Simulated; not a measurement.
**Geometry relaxation, with input and output: NiSi₂₀H₈ (part 1 of 2)**

- system: NiSi₂₀H₈ (slab, 29 atoms in the cell)
- method: DFT PBE, scalar-relativistic, plane waves, PAW, PAW set soft_1, spin-polarised

The input holds or restrains some coordinates. Forces given for the steps count only the free coordinates. It belongs to a series of runs on one base structure; here: start relaxed.

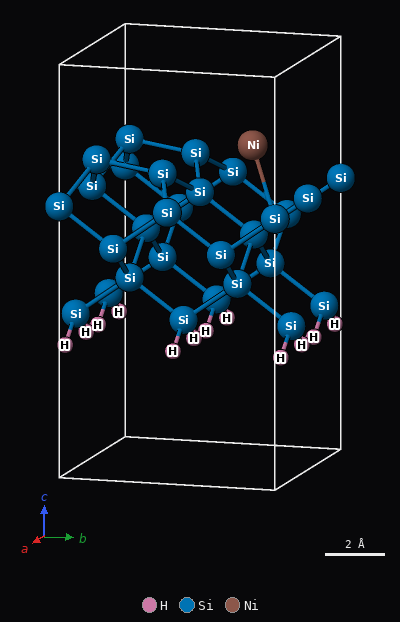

Figure 1. The input geometry (ball-and-stick view of the cell of the calculation, with the vacuum cut short, seen slightly off an axis). An atom can appear more than once, as a periodic image.

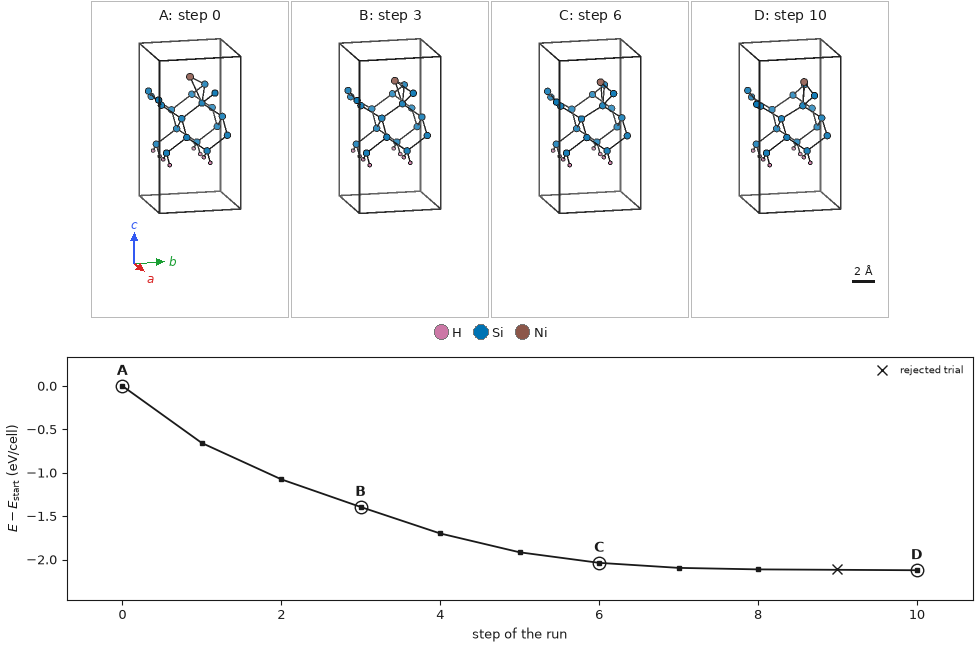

Figure 2. Frames of the restrained relaxation (ball-and-stick view of the cell of the calculation, with the vacuum cut short (origin shifted), seen slightly off an axis) above the curves, on which the letters mark them (the first geometry is step 0 here and step 1 in the log).

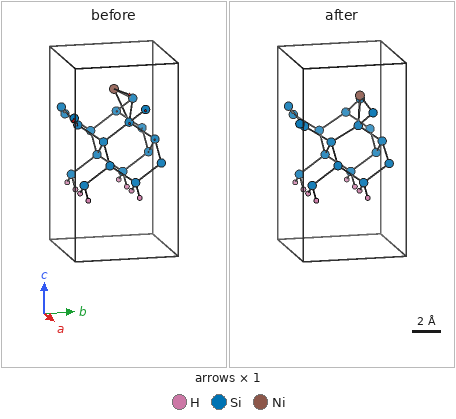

Figure 3. Before (left) and after (right) the restrained relaxation, at one scale (ball-and-stick view of the cell of the calculation, with the vacuum cut short (origin shifted), seen slightly off an axis). The red arrows give the displacements, at true length. Over 10 geometry steps the energy falls by 2.123 eV per cell of the calculation. The largest force component goes from 1.7 to 0.031 eV/Å. The line search rejected the trial step at point 9 (counted from 0) and went back. The atom that moves furthest is Ni29 (1.42 Å). Largest moves by element: Ni 1.42 Å, Si 0.44 Å. H stays in place. The cell doesn't change. Distances before and after: Si25–Ni29 3.254 → 2.219 Å, Si21–Ni29 2.655 → 2.205 Å, Si26–Ni29 2.408 → 2.163 Å, Si21–Si26 2.444 → 2.658 Å. New bonds form: Si25–Ni29 (3.25 → 2.22 Å). Among the angles that change: Si28–Si26–Ni29 140.8° → 107.1°, Si22–Si26–Ni29 116.4° → 145.3°, Si17–Si21–Ni29 145.1° → 120.6°. (Atoms are counted from 1 in the order of the input.)

These pictures come from the run below.

The input
```yaml
crystal:
  lattice:
    - [7.67918, 0.0, 0.0]
    - [0.0, 7.67918, 0.0]
    - [0.0, 0.0, 17.2555]
  atoms:
    - { symbol: H, position: [0.409392, 0.0, 0.0579525] }
    - { symbol: H, position: [0.090608, 0.0, 0.0579525] }
    - { symbol: H, position: [0.909392, 0.0, 0.0579525] }
    - { symbol: H, position: [0.590608, 0.0, 0.0579525] }
    - { symbol: H, position: [0.409392, 0.5, 0.0579525] }
    - { symbol: H, position: [0.090608, 0.5, 0.0579525] }
    - { symbol: H, position: [0.909392, 0.5, 0.0579525] }
    - { symbol: H, position: [0.590608, 0.5, 0.0579525] }
    - { symbol: Si, position: [0.25, 0.0, 0.1081105] }
    - { symbol: Si, position: [0.75, 0.0, 0.1081105] }
    - { symbol: Si, position: [0.25, 0.5, 0.1081105] }
    - { symbol: Si, position: [0.75, 0.5, 0.1081105] }
    - { symbol: Si, position: [0.25, 0.25, 0.186781] }
    - { symbol: Si, position: [0.75, 0.25, 0.186781] }
    - { symbol: Si, position: [0.25, 0.75, 0.186781] }
    - { symbol: Si, position: [0.75, 0.75, 0.186781] }
    - { symbol: Si, position: [0.0, 0.25, 0.2654516] }
    - { symbol: Si, position: [0.5, 0.25, 0.2654516] }
    - { symbol: Si, position: [0.0, 0.75, 0.2654516] }
    - { symbol: Si, position: [0.5, 0.75, 0.2654516] }
    - { symbol: Si, position: [0.0, 0.0, 0.3441222] }
    - { symbol: Si, position: [0.5, 0.0, 0.3441222] }
    - { symbol: Si, position: [0.0, 0.5, 0.3441222] }
    - { symbol: Si, position: [0.5, 0.5, 0.3441222] }
    - { symbol: Si, position: [0.25, 0.0969069, 0.4204746] }
    - { symbol: Si, position: [0.75, 0.0969069, 0.4204746] }
    - { symbol: Si, position: [0.25, 0.4030931, 0.3996117] }
    - { symbol: Si, position: [0.75, 0.4030931, 0.3996117] }
    - { symbol: Ni, position: [0.9187214, 0.8723572, 0.4824838], spin: 1.0 }
magnetization:
  spin_polarized: true
basis:
  ecutwfc: 420.0
kpoints:
  mp_grid: { grid: [1, 1, 1] }
hamiltonian:
  xc: pbe
  pseudopotentials: { kind: paw, paw: { folder: soft_1 } }
scf:
  occupations: { method: fermi_dirac, width: 0.02 }
  lower_state_search: "off"
relax:
  f_tol: 0.08
  max_steps: 25
  adjacent_minimum: "off"
  constraints: [{ sites: [0, 1, 2, 3, 4, 5, 6, 7, 8, 9, 10, 11] }]
```

Run as:
```bash
dft run input.yaml --threads 2 --pin off --max-ram 5120MiB --backend cpu --events-out ev --progress --plain --runs-dir out
```

The program's output
```
Engine: dft, aarch64-unknown-linux-gnu
Pseudopotentials: kind: paw
Pseudopotential: H, paw, valence charge 1, recommended cutoff 420 eV (normal), [file]
Pseudopotential: Si, paw, valence charge 4, recommended cutoff 420 eV (normal), [file]
Pseudopotential: Ni, paw, valence charge 18, recommended cutoff 420 eV (normal), [file]
Functional definition: PBE
  parameter kappa = 0.804
  parameter beta = 0.06672455060314922
  exchange = pbe_x(kappa = kappa, mu = beta*pi^2/3)
  correlation = pbe_c(beta = beta)
Crystal: 29 atoms, lattice volume = 1017.553 Å³
Basis set: ecut = 420 eV, 19909 PW (Γ), exchange–correlation on 108×108×240 points (8 copies of the dense FFT grid, shifted against one another)
Bands: 83, of which v1, the nominal top of the filled ones, is band 53 counted from 1 (52 counted from 0)
Symmetry: 1 space group operations
Space group: P1 (ITA 1), of the structure as read, at distance tolerance 1.0e-4 Å
Magnetic group: BNS 1.1 (UNI 1), of the structure as read, at distance tolerance 1.0e-4 Å
k-points: 1
Non-local potential: H, projectors of the file, l = 0: 2, l = 1: 1
Non-local potential: Si, projectors of the file, l = 0: 2, l = 1: 2, l = 2: 1
Non-local potential: Ni, projectors of the file, l = 0: 3, l = 1: 2, l = 2: 3, l = 3: 1
PAW form: soft (Blöchl's): semilocal exchange-correlation on the pseudo side does not see the compensation charge
PAW one-centre angular grid: H, 110 points (default); XC on 64 Gauss nodes
PAW one-centre angular grid: Si, 110 points (default); XC on 64 Gauss nodes
PAW one-centre angular grid: Ni, 590 points (default); XC on 64 Gauss nodes
Initial density: superposition of atomic densities (neutral atoms: chi_scale 0, normalization atom)
Starting moments: Σ|m| = 1 μB on 1 of 29 sites
Initial wavefunctions: pseudopotential atomic-orbital guess
Functional: x = pbe(κ = 0.804, μ = 0.2195149727645171), c = pbe(β = 0.06672455060314922)
SCF iter   1: F=—  HF=-18674.686293 eV  |F-HF|=—  |Δ(HF+E_count)|=         —  Δρ=4.34e-2 (↑2.42e-2 ↓4.34e-2)  dr2=4.10e1  dr2_m=1.64e0  M=0.000 μB ∫|m|=0.175 μB  β_m=0.30  ethr=3.10e-3  ⟨swp⟩=8.0  Hψ=938  notcnv=0  defer=10
preconditioner: auto → Resta (q_TF=auto, 1.871 Å⁻¹)  ε∞=3.1  [insulator: Δε(μ)=0.423 eV  Ē_g=7.898 eV  σ=0.020 eV  W_gap=1.00  n_scr=126 (ndim 8)  ℏωp=11.5 eV  f_vac=0.423  D(μ)=0.00/eV (n_scr^D=0)  ε∞_Penn≈3.1  vacuum switching on, ρ_ref=4.5e-3 e/Å³]
spin=Collinear: Resta preconditioning applied to the charge; magnetization (m = ρ↑ − ρ↓) channel mixes plain (no charge-response kernel on spin).
SCF iter   2: F=—  HF=-18684.057600 eV  |F-HF|=—  |Δ(HF+E_count)|=    9.37e0  Δρ=1.38e-1 (↑1.38e-1 ↓1.19e-1)  dr2=8.42e2  dr2_m=8.38e-1  M=0.006 μB ∫|m|=0.292 μB  β_m=0.30  ethr=3.10e-3  ⟨swp⟩=6.0  Hψ=353  notcnv=0  defer=45
SCF iter   3: F=—  HF=-18673.418912 eV  |F-HF|=—  |Δ(HF+E_count)|=    1.06e1  Δρ=3.84e-2 (↑2.51e-2 ↓3.84e-2)  dr2=4.25e1  dr2_m=5.15e-1  M=0.001 μB ∫|m|=0.086 μB  β_m=0.30  ethr=3.10e-3  ⟨swp⟩=4.0  Hψ=418  notcnv=0  defer=38
SCF iter   4: F=—  HF=-18673.119715 eV  |F-HF|=—  |Δ(HF+E_count)|=   2.99e-1  Δρ=3.43e-2 (↑2.41e-2 ↓3.43e-2)  dr2=5.67e1  dr2_m=2.56e-1  M=0.001 μB ∫|m|=0.089 μB  β_m=0.30  ethr=3.10e-3  ⟨swp⟩=3.0  Hψ=296  notcnv=0  defer=50
SCF iter   5: F=—  HF=-18670.132704 eV  |F-HF|=—  |Δ(HF+E_count)|=    2.99e0  Δρ=2.76e-2 (↑2.06e-2 ↓2.76e-2)  dr2=2.85e1  dr2_m=1.22e-1  M=0.000 μB ∫|m|=0.061 μB  β_m=0.30  ethr=3.10e-3  ⟨swp⟩=3.0  Hψ=300  notcnv=0  defer=46
SCF iter   6: F=—  HF=-18668.981462 eV  |F-HF|=—  |Δ(HF+E_count)|=    1.15e0  Δρ=2.34e-2 (↑1.83e-2 ↓2.34e-2)  dr2=2.28e1  dr2_m=6.25e-2  M=0.000 μB ∫|m|=0.057 μB  β_m=0.30  ethr=3.10e-3  ⟨swp⟩=2.0  Hψ=198  notcnv=0  defer=46
Mixer restart at iter 6: flushing history
spin-set hold released at iteration 6 (site moments contracting): the magnetisation degrees of freedom join the quasi-Newton model from the next iteration; the mixer history was flushed
SCF iter   7: F=—  HF=-18678.965934 eV  |F-HF|=—  |Δ(HF+E_count)|=    9.98e0  Δρ=1.28e-1 (↑1.28e-1 ↓1.24e-1)  dr2=7.85e2  dr2_m=2.65e-2  M=0.000 μB ∫|m|=0.087 μB  β_m=0.14  ethr=3.10e-3  ⟨swp⟩=4.0  Hψ=460  notcnv=0  defer=44  recentre
SCF iter   8: F=—  HF=-18668.106591 eV  |F-HF|=—  |Δ(HF+E_count)|=    1.09e1  Δρ=1.99e-2 (↑1.57e-2 ↓1.99e-2)  dr2=1.71e1  dr2_m=4.18e-2  M=0.003 μB ∫|m|=0.049 μB  β_m=0.07  ethr=3.10e-3  ⟨swp⟩=3.0  Hψ=366  notcnv=0  defer=46
SCF iter   9: F=—  HF=-18667.357864 eV  |F-HF|=—  |Δ(HF+E_count)|=   7.49e-1  Δρ=1.60e-2 (↑1.24e-2 ↓1.60e-2)  dr2=1.15e1  dr2_m=3.21e-2  M=0.015 μB ∫|m|=0.060 μB  β_m=0.02  ethr=3.10e-3  ⟨swp⟩=1.5  Hψ=193  notcnv=0  defer=46
SCF iter  10: F=—  HF=-18666.788479 eV  |F-HF|=—  |Δ(HF+E_count)|=   5.69e-1  Δρ=1.03e-2 (↑7.76e-3 ↓1.03e-2)  dr2=5.22e0  dr2_m=1.61e-2  M=0.097 μB ∫|m|=0.132 μB  β_m=0.15  ethr=3.10e-3  ⟨swp⟩=2.0  Hψ=131  notcnv=0  defer=46
SCF iter  11: F=—  HF=-18669.037859 eV  |F-HF|=—  |Δ(HF+E_count)|=    2.25e0  Δρ=7.31e-2 (↑5.09e-2 ↓7.31e-2)  dr2=1.78e2  dr2_m=1.23e0  M=1.027 μB ∫|m|=1.100 μB  β_m=0.58  ethr=3.10e-3  ⟨swp⟩=3.0  Hψ=216  notcnv=0  defer=50  recentre
SCF iter  12: F=—  HF=-18666.491295 eV  |F-HF|=—  |Δ(HF+E_count)|=    2.55e0  Δρ=5.28e-3 (↑4.86e-3 ↓5.28e-3)  dr2=9.48e-1  dr2_m=1.19e-2  M=0.543 μB ∫|m|=0.564 μB  β_m=0.53  ethr=3.10e-3  ⟨swp⟩=4.0  Hψ=337  notcnv=0  defer=35
SCF iter  13: F=—  HF=-18666.656839 eV  |F-HF|=—  |Δ(HF+E_count)|=   1.66e-1  Δρ=1.17e-2 (↑7.63e-3 ↓1.17e-2)  dr2=5.05e0  dr2_m=4.12e-2  M=0.323 μB ∫|m|=0.365 μB  β_m=0.50  ethr=8.94e-4  ⟨swp⟩=2.0  Hψ=195  notcnv=0  defer=45  recentre
SCF iter  14: F=—  HF=-18666.432040 eV  |F-HF|=—  |Δ(HF+E_count)|=   2.25e-1  Δρ=4.16e-3 (↑4.16e-3 ↓3.60e-3)  dr2=1.64e-1  dr2_m=1.05e-1  M=1.211 μB ∫|m|=1.238 μB  β_m=0.63  ethr=8.94e-4  ⟨swp⟩=2.5  Hψ=141  notcnv=0  defer=45
SCF iter  15: F=—  HF=-18666.460626 eV  |F-HF|=—  |Δ(HF+E_count)|=   2.86e-2  Δρ=4.66e-3 (↑4.66e-3 ↓3.62e-3)  dr2=1.66e-1  dr2_m=1.38e-1  M=1.647 μB ∫|m|=1.691 μB  β_m=0.81  ethr=1.54e-4  ⟨swp⟩=1.5  Hψ=196  notcnv=0  defer=50
SCF iter  16: F=—  HF=-18666.508882 eV  |F-HF|=—  |Δ(HF+E_count)|=   4.83e-2  Δρ=9.02e-3 (↑3.15e-3 ↓9.02e-3)  dr2=4.65e-1  dr2_m=3.15e-1  M=1.929 μB ∫|m|=2.013 μB  β_m=0.19  ethr=1.54e-4  ⟨swp⟩=2.5  Hψ=177  notcnv=0  defer=50  recentre
SCF iter  17: F=—  HF=-18666.486206 eV  |F-HF|=—  |Δ(HF+E_count)|=   2.27e-2  Δρ=5.16e-3 (↑3.59e-3 ↓5.16e-3)  dr2=8.26e-2  dr2_m=1.56e-1  M=1.864 μB ∫|m|=1.938 μB  β_m=0.67  ethr=1.54e-4  ⟨swp⟩=2.0  Hψ=154  notcnv=0  defer=50
SCF iter  18: F=—  HF=-18666.534312 eV  |F-HF|=—  |Δ(HF+E_count)|=   4.81e-2  Δρ=3.89e-3 (↑3.89e-3 ↓2.58e-3)  dr2=4.10e-1  dr2_m=3.84e-2  M=1.923 μB ∫|m|=2.014 μB  β_m=0.04  ethr=7.80e-5  ⟨swp⟩=2.5  Hψ=191  notcnv=0  defer=48
SCF iter  19: F=—  HF=-18666.537911 eV  |F-HF|=—  |Δ(HF+E_count)|=   3.60e-3  Δρ=3.74e-3 (↑2.30e-3 ↓3.74e-3)  dr2=6.64e-2  dr2_m=5.18e-2  M=1.974 μB ∫|m|=2.109 μB  β_m=0.09  ethr=7.80e-5  ⟨swp⟩=3.0  Hψ=216  notcnv=0  defer=48
SCF iter  20: F=—  HF=-18666.564984 eV  |F-HF|=—  |Δ(HF+E_count)|=   2.71e-2  Δρ=3.09e-3 (↑1.44e-3 ↓3.09e-3)  dr2=7.41e-2  dr2_m=1.60e-2  M=1.999 μB ∫|m|=2.276 μB  β_m=0.40  ethr=6.27e-5  ⟨swp⟩=3.0  Hψ=242  notcnv=0  defer=48
SCF iter  21: F=—  HF=-18666.505718 eV  |F-HF|=—  |Δ(HF+E_count)|=   5.93e-2  Δρ=5.13e-3 (↑4.04e-3 ↓5.13e-3)  dr2=1.25e-1  dr2_m=1.60e-1  M=2.000 μB ∫|m|=2.497 μB  β_m=0.70  ethr=6.27e-5  ⟨swp⟩=3.0  Hψ=359  notcnv=0  defer=48  recentre
SCF iter  22: F=—  HF=-18666.535666 eV  |F-HF|=—  |Δ(HF+E_count)|=   2.99e-2  Δρ=4.53e-3 (↑2.14e-3 ↓4.53e-3)  dr2=1.29e-1  dr2_m=9.11e-2  M=2.000 μB ∫|m|=2.395 μB  β_m=0.83  ethr=6.27e-5  ⟨swp⟩=2.5  Hψ=210  notcnv=0  defer=48
SCF iter  23: F=—  HF=-18666.557322 eV  |F-HF|=—  |Δ(HF+E_count)|=   2.17e-2  Δρ=4.15e-3 (↑4.78e-4 ↓4.15e-3)  dr2=2.22e-1  dr2_m=3.37e-2  M=2.000 μB ∫|m|=2.267 μB  β_m=0.66  ethr=6.27e-5  ⟨swp⟩=3.0  Hψ=276  notcnv=0  defer=48
SCF iter  24: F=—  HF=-18666.551505 eV  |F-HF|=—  |Δ(HF+E_count)|=   5.82e-3  Δρ=2.28e-3 (↑2.07e-4 ↓2.28e-3)  dr2=6.01e-2  dr2_m=1.17e-2  M=1.999 μB ∫|m|=2.264 μB  β_m=0.83  ethr=6.27e-5  ⟨swp⟩=2.0  Hψ=158  notcnv=0  defer=48
SCF iter  25: F=—  HF=-18666.550706 eV  |F-HF|=—  |Δ(HF+E_count)|=   7.99e-4  Δρ=2.60e-4 (↑3.72e-5 ↓2.60e-4)  dr2=8.70e-4  dr2_m=1.64e-4  M=2.000 μB ∫|m|=2.280 μB  β_m=0.86  ethr=5.67e-5  ⟨swp⟩=2.0  Hψ=139  notcnv=0  defer=48
SCF iter  26: F=—  HF=-18666.550998 eV  |F-HF|=—  |Δ(HF+E_count)|=   2.92e-4  Δρ=5.18e-4 (↑1.70e-4 ↓5.18e-4)  dr2=4.14e-3  dr2_m=3.39e-4  M=2.000 μB ∫|m|=2.288 μB  β_m=0.86  ethr=8.21e-7  ⟨swp⟩=2.0  Hψ=251  notcnv=0  defer=48
SCF iter  27: F=—  HF=-18666.550837 eV  |F-HF|=—  |Δ(HF+E_count)|=   1.62e-4  Δρ=7.73e-5 (↑2.59e-5 ↓7.73e-5)  dr2=1.03e-4  dr2_m=1.17e-5  M=1.999 μB ∫|m|=2.288 μB  β_m=0.92  ethr=8.21e-7  ⟨swp⟩=2.0  Hψ=173  notcnv=0  defer=48
[...]
  greatest PAW one-centre occupation: 1.002 electrons in one spin orbital (limit 2), on the Ni atom at site 28 (counted from 0), in its partial waves of l = 1
relax step   1: F+E_penalty+E_count = -18666.55083894 eV  Δ(F+E_penalty+E_count) = +0.000e0 eV  max|allowed force component| = 1.714e0 eV/Å  Δτ_max = 0.0000 Å  (28 SCF iters, dr2 threshold 1.00e-4 eV, accepted)
Initial density: handed on by an earlier stage of this run
Starting moments: Σ|m| = 1 μB on 1 of 29 sites; this step starts from the density that it was given
Initial wavefunctions: those handed on with the density
preconditioner: auto → Resta (q_TF=auto, 1.871 Å⁻¹)  ε∞=3.4  [insulator: Δε(μ)=0.310 eV  Ē_g=7.410 eV  σ=0.020 eV  W_gap=1.00  n_scr=126 (ndim 8)  ℏωp=11.5 eV  f_vac=0.460  D(μ)=0.05/eV (n_scr^D=0)  ε∞_Penn≈3.4  vacuum switching on, ρ_ref=4.0e-3 e/Å³]
spin=Collinear: Resta preconditioning applied to the charge; magnetization (m = ρ↑ − ρ↓) channel mixes plain (no charge-response kernel on spin).
relax step   2: F+E_penalty+E_count = -18667.20794492 eV  Δ(F+E_penalty+E_count) = -6.571e-1 eV  max|allowed force component| = 1.472e0 eV/Å  Δτ_max = 0.1947 Å  (11 SCF iters, dr2 threshold 1.00e-4 eV, accepted)
preconditioner: auto → Resta (q_TF=auto, 1.871 Å⁻¹)  ε∞=3.4  [insulator: Δε(μ)=0.332 eV  Ē_g=7.455 eV  σ=0.020 eV  W_gap=1.00  n_scr=126 (ndim 8)  ℏωp=11.5 eV  f_vac=0.462  D(μ)=0.03/eV (n_scr^D=0)  ε∞_Penn≈3.4  vacuum switching on, ρ_ref=4.0e-3 e/Å³]
spin=Collinear: Resta preconditioning applied to the charge; magnetization (m = ρ↑ − ρ↓) channel mixes plain (no charge-response kernel on spin).
  greatest PAW one-centre occupation: 1.001 electrons in one spin orbital (limit 2), on the Ni atom at site 28 (counted from 0), in its partial waves of l = 1
relax step   3: F+E_penalty+E_count = -18667.62647507 eV  Δ(F+E_penalty+E_count) = -4.185e-1 eV  max|allowed force component| = 9.454e-1 eV/Å  Δτ_max = 0.1993 Å  (11 SCF iters, dr2 threshold 1.00e-4 eV, accepted)
preconditioner: auto → Resta (q_TF=auto, 1.871 Å⁻¹)  ε∞=3.4  [insulator: Δε(μ)=0.337 eV  Ē_g=7.482 eV  σ=0.020 eV  W_gap=1.00  n_scr=126 (ndim 8)  ℏωp=11.5 eV  f_vac=0.464  D(μ)=0.02/eV (n_scr^D=0)  ε∞_Penn≈3.4  vacuum switching on, ρ_ref=4.1e-3 e/Å³]
spin=Collinear: Resta preconditioning applied to the charge; magnetization (m = ρ↑ − ρ↓) channel mixes plain (no charge-response kernel on spin).
relax step   4: F+E_penalty+E_count = -18667.94523019 eV  Δ(F+E_penalty+E_count) = -3.188e-1 eV  max|allowed force component| = 8.315e-1 eV/Å  Δτ_max = 0.1942 Å  (11 SCF iters, dr2 threshold 1.00e-4 eV, accepted)
preconditioner: auto → Resta (q_TF=auto, 1.871 Å⁻¹)  ε∞=3.4  [insulator: Δε(μ)=0.384 eV  Ē_g=7.506 eV  σ=0.020 eV  W_gap=1.00  n_scr=126 (ndim 8)  ℏωp=11.5 eV  f_vac=0.465  D(μ)=0.01/eV (n_scr^D=0)  ε∞_Penn≈3.4  vacuum switching on, ρ_ref=4.1e-3 e/Å³]
spin=Collinear: Resta preconditioning applied to the charge; magnetization (m = ρ↑ − ρ↓) channel mixes plain (no charge-response kernel on spin).
relax step   5: F+E_penalty+E_count = -18668.25018614 eV  Δ(F+E_penalty+E_count) = -3.050e-1 eV  max|allowed force component| = 7.904e-1 eV/Å  Δτ_max = 0.1950 Å  (11 SCF iters, dr2 threshold 1.00e-4 eV, accepted)
preconditioner: auto → Resta (q_TF=auto, 1.871 Å⁻¹)  ε∞=3.3  [insulator: Δε(μ)=0.455 eV  Ē_g=7.532 eV  σ=0.020 eV  W_gap=1.00  n_scr=126 (ndim 8)  ℏωp=11.5 eV  f_vac=0.467  D(μ)=0.00/eV (n_scr^D=0)  ε∞_Penn≈3.3  vacuum switching on, ρ_ref=4.1e-3 e/Å³]
spin=Collinear: Resta preconditioning applied to the charge; magnetization (m = ρ↑ − ρ↓) channel mixes plain (no charge-response kernel on spin).
```

Cost: the PBE relaxation behind this (29 atoms in its input) took 2 min on 2 threads of Arm Neoverse V1, with a peak memory of 0.98 GiB. The host was shared with other jobs. The program was a development build.
